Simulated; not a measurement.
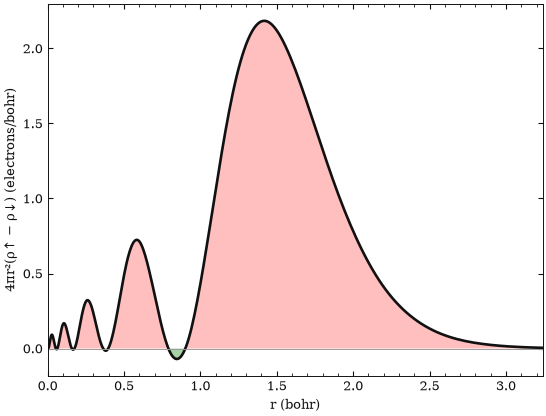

System: the neptunium ion Np¹¹⁺, configuration [Xe] 4f14 5d10 6s2 6p2 (high spin). Theory: scalar-relativistic Kohn-Sham, r2SCAN, spin-polarised, spherical densities, finite nucleus (computed with the in-house radial solver).

The plot shows the radial spin density.

### Describe it and give its main numbers.

The curve integrates to 2 unpaired electrons, held by 6p (+2). Its largest value, 2.18 electrons/bohr, lies near r = 1.4 bohr. Regions of the opposite sign hold 0.0056 electrons in all, from the polarisation of filled shells.

The run behind this took 0.36 s on one thread (processor not recorded).
